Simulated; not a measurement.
**Molecular dynamics, with input and output: AlH2Cl (part 1 of 3)**

System: AlH2Cl.
Method: RKS PBE0-D4/def2-SVP.

It belongs to a series of runs on one base structure; here: dynamics from the highest image of the converged band.

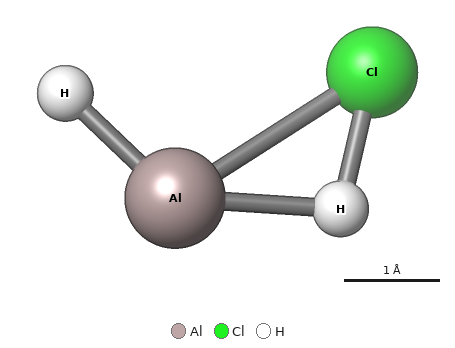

**Figure 1.** The input geometry (ball-and-stick view, seen at an oblique angle). Sticks mark near contacts.

Input:
```yaml
crystal:
  periodic: [false, false, false]
  atoms:
    - { symbol: Al, position_ang: [0.25175, 0.0, -0.612873] }
    - { symbol: Cl, position_ang: [1.250733, 0.0, 1.74427] }
    - { symbol: H, position_ang: [1.769528, 0.0, 0.269448] }
    - { symbol: H, position_ang: [-1.325013, 0.0, -0.276646] }
basis:
  gaussian: { orbitals: def2-SVP }
hamiltonian:
  xc: pbe0
  dispersion: d4
md:
  timestep: 0.5
  n_steps: 200
  ensemble: nve
  temperature: 300.0
  initial_velocities: maxwell_boltzmann
  seed: 9585
```

Hardware: 1 thread of Arm Neoverse V2, 24 GiB of memory available, shared host.

Command:
```bash
dft run input.yaml --threads 1 --pin off --max-ram 2048MiB --backend cpu --events-out ev --progress --plain --runs-dir out
```

The program's output:
```
Engine: dft, aarch64-unknown-linux-gnu
Functional definition: PBE0
  parameter a = 0.25
  parameter kappa = 0.804
  parameter beta = 0.06672455060314922
  exchange = (1 - a)*pbe_x(kappa = kappa, mu = beta*pi^2/3) + a*exact_x
  correlation = pbe_c(beta = beta)
452 factors; integrals over basis functions are off by at most 3.3e-4 eV
mean field evaluation 1: about -19136.4547 eV, gradient 1.2e1 eV
mean field evaluation 2: about -19135.9728 eV, gradient 1.8e1 eV
mean field evaluation 4: about -19137.0695 eV, gradient 4.2e-1 eV
mean field evaluation 8: about -19137.0703 eV, gradient 3.4e-2 eV
mean field -19137.07032476 eV, -703.2743628629 hartree, gradient 8.4e-5 eV, S^2 0.000000; 0 other end points of the search recorded, 0 dependent functions left out
the calculation of the forces begins
reference -19137.07034800 eV, -703.2743637169 hartree; 16, 16 occupied and 30, 30 virtual orbitals, 452 factors
md step     0: t =     0.00 fs  T =   300.0 K  F+E_penalty+E_count = -19137.11685913 eV  E_kin = 0.077556 eV  conserved = -19137.03930313 eV  (25 SCF iters)
these checks for a lower state are left out or cut short: starts, cluster_reference, orbital_swaps, neighbouring_geometries, increment
452 factors; integrals over basis functions are off by at most 3.4e-4 eV
mean field evaluation 16: about -19137.0695 eV, gradient 3.0e-1 eV
mean field -19137.06997826 eV, -703.2743501290 hartree, gradient 2.2e-5 eV, S^2 0.000000; 0 other end points of the search recorded, 0 dependent functions left out
the calculation of the forces begins
reference -19137.07000147 eV, -703.2743509822 hartree; 16, 16 occupied and 30, 30 virtual orbitals, 452 factors
md step     1: t =     0.50 fs  T =   297.9 K  F+E_penalty+E_count = -19137.11631974 eV  E_kin = 0.077020 eV  conserved = -19137.03930002 eV  (21 SCF iters)
[... from here on the SCF iterations and repeated set-up lines of each step are left out, up to the last step ...]
md step     2: t =     1.00 fs  T =   292.1 K  F+E_penalty+E_count = -19137.11480914 eV  E_kin = 0.075518 eV  conserved = -19137.03929093 eV  (21 SCF iters)
md step     3: t =     1.50 fs  T =   283.1 K  F+E_penalty+E_count = -19137.11247220 eV  E_kin = 0.073196 eV  conserved = -19137.03927663 eV  (21 SCF iters)
md step     4: t =     2.00 fs  T =   271.8 K  F+E_penalty+E_count = -19137.10953539 eV  E_kin = 0.070277 eV  conserved = -19137.03925857 eV  (21 SCF iters)
md step     5: t =     2.50 fs  T =   259.3 K  F+E_penalty+E_count = -19137.10628495 eV  E_kin = 0.067046 eV  conserved = -19137.03923851 eV  (22 SCF iters)
md step     6: t =     3.00 fs  T =   246.9 K  F+E_penalty+E_count = -19137.10303672 eV  E_kin = 0.063818 eV  conserved = -19137.03921886 eV  (22 SCF iters)
md step     7: t =     3.50 fs  T =   235.6 K  F+E_penalty+E_count = -19137.10009960 eV  E_kin = 0.060898 eV  conserved = -19137.03920193 eV  (22 SCF iters)
md step     8: t =     4.00 fs  T =   226.5 K  F+E_penalty+E_count = -19137.09773929 eV  E_kin = 0.058550 eV  conserved = -19137.03918969 eV  (21 SCF iters)
md step     9: t =     4.50 fs  T =   220.3 K  F+E_penalty+E_count = -19137.09614775 eV  E_kin = 0.056964 eV  conserved = -19137.03918338 eV  (21 SCF iters)
md step    10: t =     5.00 fs  T =   217.5 K  F+E_penalty+E_count = -19137.09542360 eV  E_kin = 0.056240 eV  conserved = -19137.03918336 eV  (22 SCF iters)
md step    11: t =     5.50 fs  T =   218.1 K  F+E_penalty+E_count = -19137.09556684 eV  E_kin = 0.056378 eV  conserved = -19137.03918897 eV  (22 SCF iters)
md step    12: t =     6.00 fs  T =   221.6 K  F+E_penalty+E_count = -19137.09648852 eV  E_kin = 0.057290 eV  conserved = -19137.03919877 eV  (22 SCF iters)
md step    13: t =     6.50 fs  T =   227.5 K  F+E_penalty+E_count = -19137.09803327 eV  E_kin = 0.058823 eV  conserved = -19137.03921075 eV  (22 SCF iters)
md step    14: t =     7.00 fs  T =   235.1 K  F+E_penalty+E_count = -19137.10001056 eV  E_kin = 0.060788 eV  conserved = -19137.03922269 eV  (22 SCF iters)
md step    15: t =     7.50 fs  T =   243.7 K  F+E_penalty+E_count = -19137.10222922 eV  E_kin = 0.062997 eV  conserved = -19137.03923254 eV  (22 SCF iters)
md step    16: t =     8.00 fs  T =   252.6 K  F+E_penalty+E_count = -19137.10453027 eV  E_kin = 0.065292 eV  conserved = -19137.03923854 eV  (22 SCF iters)
md step    17: t =     8.50 fs  T =   261.4 K  F+E_penalty+E_count = -19137.10681415 eV  E_kin = 0.067575 eV  conserved = -19137.03923952 eV  (21 SCF iters)
md step    18: t =     9.00 fs  T =   270.1 K  F+E_penalty+E_count = -19137.10905986 eV  E_kin = 0.069825 eV  conserved = -19137.03923473 eV  (21 SCF iters)
md step    19: t =     9.50 fs  T =   278.9 K  F+E_penalty+E_count = -19137.11133600 eV  E_kin = 0.072112 eV  conserved = -19137.03922421 eV  (25 SCF iters)
md step    20: t =    10.00 fs  T =   288.5 K  F+E_penalty+E_count = -19137.11380325 eV  E_kin = 0.074595 eV  conserved = -19137.03920808 eV  (25 SCF iters)
md step    21: t =    10.50 fs  T =   299.9 K  F+E_penalty+E_count = -19137.11671170 eV  E_kin = 0.077525 eV  conserved = -19137.03918682 eV  (25 SCF iters)
md step    22: t =    11.00 fs  T =   314.2 K  F+E_penalty+E_count = -19137.12039346 eV  E_kin = 0.081233 eV  conserved = -19137.03916088 eV  (24 SCF iters)
md step    23: t =    11.50 fs  T =   333.1 K  F+E_penalty+E_count = -19137.12525405 eV  E_kin = 0.086123 eV  conserved = -19137.03913121 eV  (25 SCF iters)
md step    24: t =    12.00 fs  T =   358.4 K  F+E_penalty+E_count = -19137.13176162 eV  E_kin = 0.092663 eV  conserved = -19137.03909827 eV  (25 SCF iters)
md step    25: t =    12.50 fs  T =   392.1 K  F+E_penalty+E_count = -19137.14043841 eV  E_kin = 0.101376 eV  conserved = -19137.03906261 eV  (25 SCF iters)
md step    26: t =    13.00 fs  T =   436.4 K  F+E_penalty+E_count = -19137.15185259 eV  E_kin = 0.112828 eV  conserved = -19137.03902473 eV  (25 SCF iters)
md step    27: t =    13.50 fs  T =   493.7 K  F+E_penalty+E_count = -19137.16661158 eV  E_kin = 0.127627 eV  conserved = -19137.03898499 eV  (24 SCF iters)
md step    28: t =    14.00 fs  T =   566.4 K  F+E_penalty+E_count = -19137.18535711 eV  E_kin = 0.146413 eV  conserved = -19137.03894392 eV  (25 SCF iters)
md step    29: t =    14.50 fs  T =   657.0 K  F+E_penalty+E_count = -19137.20876089 eV  E_kin = 0.169859 eV  conserved = -19137.03890203 eV  (25 SCF iters, 3 dispersion substeps)
md step    30: t =    15.00 fs  T =   768.5 K  F+E_penalty+E_count = -19137.23752058 eV  E_kin = 0.198661 eV  conserved = -19137.03885961 eV  (25 SCF iters, 3 dispersion substeps)
md step    31: t =    15.50 fs  T =   903.4 K  F+E_penalty+E_count = -19137.27235661 eV  E_kin = 0.233539 eV  conserved = -19137.03881719 eV  (26 SCF iters, 3 dispersion substeps)
md step    32: t =    16.00 fs  T =  1064.6 K  F+E_penalty+E_count = -19137.31400717 eV  E_kin = 0.275232 eV  conserved = -19137.03877537 eV  (26 SCF iters, 3 dispersion substeps)
md step    33: t =    16.50 fs  T =  1255.2 K  F+E_penalty+E_count = -19137.36322168 eV  E_kin = 0.324487 eV  conserved = -19137.03873503 eV  (26 SCF iters, 3 dispersion substeps)
md step    34: t =    17.00 fs  T =  1477.9 K  F+E_penalty+E_count = -19137.42075154 eV  E_kin = 0.382054 eV  conserved = -19137.03869716 eV  (26 SCF iters, 3 dispersion substeps)
md step    35: t =    17.50 fs  T =  1735.6 K  F+E_penalty+E_count = -19137.48733787 eV  E_kin = 0.448675 eV  conserved = -19137.03866314 eV  (25 SCF iters, 3 dispersion substeps)
md step    36: t =    18.00 fs  T =  2031.0 K  F+E_penalty+E_count = -19137.56369351 eV  E_kin = 0.525059 eV  conserved = -19137.03863490 eV  (26 SCF iters, 3 dispersion substeps)
md step    37: t =    18.50 fs  T =  2366.8 K  F+E_penalty+E_count = -19137.65047575 eV  E_kin = 0.611860 eV  conserved = -19137.03861554 eV  (26 SCF iters, 3 dispersion substeps)
md step    38: t =    19.00 fs  T =  2745.0 K  F+E_penalty+E_count = -19137.74824331 eV  E_kin = 0.709634 eV  conserved = -19137.03860940 eV  (27 SCF iters, 3 dispersion substeps)
md step    39: t =    19.50 fs  T =  3167.1 K  F+E_penalty+E_count = -19137.85739154 eV  E_kin = 0.818769 eV  conserved = -19137.03862299 eV  (27 SCF iters, 3 dispersion substeps)
md step    40: t =    20.00 fs  T =  3633.7 K  F+E_penalty+E_count = -19137.97805692 eV  E_kin = 0.939392 eV  conserved = -19137.03866494 eV  (26 SCF iters, 3 dispersion substeps)
md step    41: t =    20.50 fs  T =  4143.8 K  F+E_penalty+E_count = -19138.10999154 eV  E_kin = 1.071246 eV  conserved = -19137.03874511 eV  (23 SCF iters, 3 dispersion substeps)
md step    42: t =    21.00 fs  T =  4694.2 K  F+E_penalty+E_count = -19138.25241364 eV  E_kin = 1.213538 eV  conserved = -19137.03887544 eV  (25 SCF iters, 3 dispersion substeps)
md step    43: t =    21.50 fs  T =  5279.2 K  F+E_penalty+E_count = -19138.40384246 eV  E_kin = 1.364776 eV  conserved = -19137.03906624 eV  (25 SCF iters, 3 dispersion substeps)
md step    44: t =    22.00 fs  T =  5889.8 K  F+E_penalty+E_count = -19138.56195385 eV  E_kin = 1.522628 eV  conserved = -19137.03932591 eV  (24 SCF iters, 3 dispersion substeps)
md step    45: t =    22.50 fs  T =  6513.3 K  F+E_penalty+E_count = -19138.72347933 eV  E_kin = 1.683823 eV  conserved = -19137.03965639 eV  (23 SCF iters, 3 dispersion substeps)
md step    46: t =    23.00 fs  T =  7133.5 K  F+E_penalty+E_count = -19138.88420562 eV  E_kin = 1.844155 eV  conserved = -19137.04005036 eV  (23 SCF iters, 3 dispersion substeps)
md step    47: t =    23.50 fs  T =  7731.1 K  F+E_penalty+E_count = -19139.03912571 eV  E_kin = 1.998648 eV  conserved = -19137.04047802 eV  (23 SCF iters, 3 dispersion substeps)
md step    48: t =    24.00 fs  T =  8285.3 K  F+E_penalty+E_count = -19139.18282613 eV  E_kin = 2.141928 eV  conserved = -19137.04089856 eV  (23 SCF iters, 3 dispersion substeps)
md step    49: t =    24.50 fs  T =  8776.1 K  F+E_penalty+E_count = -19139.31005093 eV  E_kin = 2.268786 eV  conserved = -19137.04126481 eV  (23 SCF iters, 3 dispersion substeps)
md step    50: t =    25.00 fs  T =  9186.1 K  F+E_penalty+E_count = -19139.41632545 eV  E_kin = 2.374785 eV  conserved = -19137.04154027 eV  (24 SCF iters, 3 dispersion substeps)
md step    51: t =    25.50 fs  T =  9503.2 K  F+E_penalty+E_count = -19139.49846022 eV  E_kin = 2.456759 eV  conserved = -19137.04170152 eV  (24 SCF iters, 3 dispersion substeps)
md step    52: t =    26.00 fs  T =  9721.1 K  F+E_penalty+E_count = -19139.55483915 eV  E_kin = 2.513090 eV  conserved = -19137.04174902 eV  (24 SCF iters, 3 dispersion substeps)
md step    53: t =    26.50 fs  T =  9839.6 K  F+E_penalty+E_count = -19139.58542162 eV  E_kin = 2.543725 eV  conserved = -19137.04169652 eV  (24 SCF iters, 3 dispersion substeps)
md step    54: t =    27.00 fs  T =  9863.8 K  F+E_penalty+E_count = -19139.59154862 eV  E_kin = 2.549981 eV  conserved = -19137.04156755 eV  (24 SCF iters, 3 dispersion substeps)
md step    55: t =    27.50 fs  T =  9802.8 K  F+E_penalty+E_count = -19139.57561392 eV  E_kin = 2.534226 eV  conserved = -19137.04138802 eV  (24 SCF iters, 3 dispersion substeps)
md step    56: t =    28.00 fs  T =  9668.4 K  F+E_penalty+E_count = -19139.54064608 eV  E_kin = 2.499464 eV  conserved = -19137.04118199 eV  (25 SCF iters, 3 dispersion substeps)
md step    57: t =    28.50 fs  T =  9472.7 K  F+E_penalty+E_count = -19139.48985727 eV  E_kin = 2.448889 eV  conserved = -19137.04096818 eV  (25 SCF iters, 3 dispersion substeps)
md step    58: t =    29.00 fs  T =  9227.7 K  F+E_penalty+E_count = -19139.42630613 eV  E_kin = 2.385549 eV  conserved = -19137.04075731 eV  (25 SCF iters, 3 dispersion substeps)
md step    59: t =    29.50 fs  T =  8944.3 K  F+E_penalty+E_count = -19139.35282629 eV  E_kin = 2.312271 eV  conserved = -19137.04055508 eV  (25 SCF iters, 3 dispersion substeps)
md step    60: t =    30.00 fs  T =  8632.9 K  F+E_penalty+E_count = -19139.27215609 eV  E_kin = 2.231789 eV  conserved = -19137.04036697 eV  (25 SCF iters, 3 dispersion substeps)
md step    61: t =    30.50 fs  T =  8304.2 K  F+E_penalty+E_count = -19139.18700102 eV  E_kin = 2.146799 eV  conserved = -19137.04020197 eV  (22 SCF iters, 3 dispersion substeps)
md step    62: t =    31.00 fs  T =  7967.6 K  F+E_penalty+E_count = -19139.09984883 eV  E_kin = 2.059782 eV  conserved = -19137.04006699 eV  (25 SCF iters, 3 dispersion substeps)
md step    63: t =    31.50 fs  T =  7631.1 K  F+E_penalty+E_count = -19139.01274872 eV  E_kin = 1.972786 eV  conserved = -19137.03996292 eV  (25 SCF iters, 3 dispersion substeps)
md step    64: t =    32.00 fs  T =  7300.6 K  F+E_penalty+E_count = -19138.92724635 eV  E_kin = 1.887359 eV  conserved = -19137.03988690 eV  (25 SCF iters, 3 dispersion substeps)
md step    65: t =    32.50 fs  T =  6980.5 K  F+E_penalty+E_count = -19138.84443180 eV  E_kin = 1.804597 eV  conserved = -19137.03983486 eV  (25 SCF iters, 3 dispersion substeps)
md step    66: t =    33.00 fs  T =  6673.4 K  F+E_penalty+E_count = -19138.76502150 eV  E_kin = 1.725220 eV  conserved = -19137.03980141 eV  (26 SCF iters, 3 dispersion substeps)
md step    67: t =    33.50 fs  T =  6381.2 K  F+E_penalty+E_count = -19138.68945044 eV  E_kin = 1.649668 eV  conserved = -19137.03978197 eV  (25 SCF iters, 3 dispersion substeps)
md step    68: t =    34.00 fs  T =  6104.7 K  F+E_penalty+E_count = -19138.61796046 eV  E_kin = 1.578190 eV  conserved = -19137.03977036 eV  (25 SCF iters, 3 dispersion substeps)
md step    69: t =    34.50 fs  T =  5844.6 K  F+E_penalty+E_count = -19138.55069662 eV  E_kin = 1.510936 eV  conserved = -19137.03976057 eV  (25 SCF iters, 3 dispersion substeps)
md step    70: t =    35.00 fs  T =  5601.3 K  F+E_penalty+E_count = -19138.48780532 eV  E_kin = 1.448059 eV  conserved = -19137.03974597 eV  (25 SCF iters, 3 dispersion substeps)
md step    71: t =    35.50 fs  T =  5376.0 K  F+E_penalty+E_count = -19138.42953400 eV  E_kin = 1.389814 eV  conserved = -19137.03972006 eV  (25 SCF iters, 3 dispersion substeps)
md step    72: t =    36.00 fs  T =  5170.4 K  F+E_penalty+E_count = -19138.37632384 eV  E_kin = 1.336647 eV  conserved = -19137.03967714 eV  (25 SCF iters, 3 dispersion substeps)
md step    73: t =    36.50 fs  T =  4987.1 K  F+E_penalty+E_count = -19138.32888393 eV  E_kin = 1.289271 eV  conserved = -19137.03961299 eV  (25 SCF iters, 3 dispersion substeps)
md step    74: t =    37.00 fs  T =  4830.2 K  F+E_penalty+E_count = -19138.28822811 eV  E_kin = 1.248701 eV  conserved = -19137.03952669 eV  (24 SCF iters, 3 dispersion substeps)
md step    75: t =    37.50 fs  T =  4704.6 K  F+E_penalty+E_count = -19138.25565671 eV  E_kin = 1.216235 eV  conserved = -19137.03942168 eV  (25 SCF iters, 3 dispersion substeps)
md step    76: t =    38.00 fs  T =  4616.4 K  F+E_penalty+E_count = -19138.23272678 eV  E_kin = 1.193422 eV  conserved = -19137.03930462 eV  (26 SCF iters, 3 dispersion substeps)
md step    77: t =    38.50 fs  T =  4572.9 K  F+E_penalty+E_count = -19138.22136481 eV  E_kin = 1.182176 eV  conserved = -19137.03918862 eV  (25 SCF iters, 3 dispersion substeps)
md step    78: t =    39.00 fs  T =  4583.3 K  F+E_penalty+E_count = -19138.22397110 eV  E_kin = 1.184865 eV  conserved = -19137.03910647 eV  (25 SCF iters, 3 dispersion substeps)
md step    79: t =    39.50 fs  T =  4655.6 K  F+E_penalty+E_count = -19138.24266766 eV  E_kin = 1.203553 eV  conserved = -19137.03911450 eV  (23 SCF iters, 3 dispersion substeps)
md step    80: t =    40.00 fs  T =  4791.0 K  F+E_penalty+E_count = -19138.27784682 eV  E_kin = 1.238579 eV  conserved = -19137.03926771 eV  (25 SCF iters, 3 dispersion substeps)
md step    81: t =    40.50 fs  T =  4981.2 K  F+E_penalty+E_count = -19138.32734958 eV  E_kin = 1.287744 eV  conserved = -19137.03960559 eV  (25 SCF iters, 3 dispersion substeps)
md step    82: t =    41.00 fs  T =  5207.1 K  F+E_penalty+E_count = -19138.38629614 eV  E_kin = 1.346149 eV  conserved = -19137.04014690 eV  (25 SCF iters, 3 dispersion substeps)
md step    83: t =    41.50 fs  T =  5439.5 K  F+E_penalty+E_count = -19138.44709490 eV  E_kin = 1.406222 eV  conserved = -19137.04087310 eV  (25 SCF iters, 3 dispersion substeps)
md step    84: t =    42.00 fs  T =  5640.3 K  F+E_penalty+E_count = -19138.49983436 eV  E_kin = 1.458125 eV  conserved = -19137.04170974 eV  (25 SCF iters, 3 dispersion substeps)
md step    85: t =    42.50 fs  T =  5767.4 K  F+E_penalty+E_count = -19138.53349278 eV  E_kin = 1.490990 eV  conserved = -19137.04250274 eV  (25 SCF iters, 3 dispersion substeps)
md step    86: t =    43.00 fs  T =  5784.0 K  F+E_penalty+E_count = -19138.53829631 eV  E_kin = 1.495277 eV  conserved = -19137.04301939 eV  (24 SCF iters, 3 dispersion substeps)
md step    87: t =    43.50 fs  T =  5671.4 K  F+E_penalty+E_count = -19138.50915110 eV  E_kin = 1.466158 eV  conserved = -19137.04299354 eV  (24 SCF iters, 3 dispersion substeps)
md step    88: t =    44.00 fs  T =  5443.2 K  F+E_penalty+E_count = -19138.44941439 eV  E_kin = 1.407181 eV  conserved = -19137.04223342 eV  (24 SCF iters, 3 dispersion substeps)
md step    89: t =    44.50 fs  T =  5154.3 K  F+E_penalty+E_count = -19138.37328638 eV  E_kin = 1.332479 eV  conserved = -19137.04080695 eV  (24 SCF iters, 3 dispersion substeps)
md step    90: t =    45.00 fs  T =  4893.6 K  F+E_penalty+E_count = -19138.30425583 eV  E_kin = 1.265093 eV  conserved = -19137.03916321 eV  (24 SCF iters, 3 dispersion substeps)
md step    91: t =    45.50 fs  T =  4757.9 K  F+E_penalty+E_count = -19138.26804056 eV  E_kin = 1.230011 eV  conserved = -19137.03802947 eV  (24 SCF iters, 3 dispersion substeps)
md step    92: t =    46.00 fs  T =  4811.3 K  F+E_penalty+E_count = -19138.28182182 eV  E_kin = 1.243811 eV  conserved = -19137.03801085 eV  (25 SCF iters, 3 dispersion substeps)
md step    93: t =    46.50 fs  T =  5053.5 K  F+E_penalty+E_count = -19138.34558645 eV  E_kin = 1.306431 eV  conserved = -19137.03915507 eV  (25 SCF iters, 3 dispersion substeps)
md step    94: t =    47.00 fs  T =  5418.0 K  F+E_penalty+E_count = -19138.44156843 eV  E_kin = 1.400657 eV  conserved = -19137.04091102 eV  (24 SCF iters, 3 dispersion substeps)
md step    95: t =    47.50 fs  T =  5801.3 K  F+E_penalty+E_count = -19138.54227532 eV  E_kin = 1.499747 eV  conserved = -19137.04252879 eV  (24 SCF iters, 3 dispersion substeps)
md step    96: t =    48.00 fs  T =  6104.2 K  F+E_penalty+E_count = -19138.62155118 eV  E_kin = 1.578057 eV  conserved = -19137.04349406 eV  (24 SCF iters, 3 dispersion substeps)
md step    97: t =    48.50 fs  T =  6261.7 K  F+E_penalty+E_count = -19138.66245353 eV  E_kin = 1.618764 eV  conserved = -19137.04368992 eV  (25 SCF iters, 3 dispersion substeps)
md step    98: t =    49.00 fs  T =  6251.6 K  F+E_penalty+E_count = -19138.65945993 eV  E_kin = 1.616174 eV  conserved = -19137.04328601 eV  (23 SCF iters, 3 dispersion substeps)
md step    99: t =    49.50 fs  T =  6087.6 K  F+E_penalty+E_count = -19138.61632976 eV  E_kin = 1.573778 eV  conserved = -19137.04255160 eV  (25 SCF iters, 3 dispersion substeps)
md step   100: t =    50.00 fs  T =  5804.3 K  F+E_penalty+E_count = -19138.54226101 eV  E_kin = 1.500538 eV  conserved = -19137.04172307 eV  (25 SCF iters, 3 dispersion substeps)
md step   101: t =    50.50 fs  T =  5444.1 K  F+E_penalty+E_count = -19138.44836256 eV  E_kin = 1.407414 eV  conserved = -19137.04094862 eV  (25 SCF iters, 3 dispersion substeps)
md step   102: t =    51.00 fs  T =  5048.3 K  F+E_penalty+E_count = -19138.34539354 eV  E_kin = 1.305097 eV  conserved = -19137.04029623 eV  (25 SCF iters, 3 dispersion substeps)
md step   103: t =    51.50 fs  T =  4653.2 K  F+E_penalty+E_count = -19138.24272304 eV  E_kin = 1.202936 eV  conserved = -19137.03978688 eV  (25 SCF iters, 3 dispersion substeps)
md step   104: t =    52.00 fs  T =  4287.9 K  F+E_penalty+E_count = -19138.14792997 eV  E_kin = 1.108515 eV  conserved = -19137.03941469 eV  (25 SCF iters, 3 dispersion substeps)
md step   105: t =    52.50 fs  T =  3974.4 K  F+E_penalty+E_count = -19138.06661172 eV  E_kin = 1.027451 eV  conserved = -19137.03916100 eV  (25 SCF iters, 3 dispersion substeps)
md step   106: t =    53.00 fs  T =  3726.5 K  F+E_penalty+E_count = -19138.00238340 eV  E_kin = 0.963386 eV  conserved = -19137.03899759 eV  (25 SCF iters, 3 dispersion substeps)
```

Timing: the PBE0-D4/def2-SVP dynamics run behind this (4 atoms in its input) took 2.5 min of wall time on one thread of Arm Neoverse V2. The machine was shared, so the time is rough. The program was a development build.
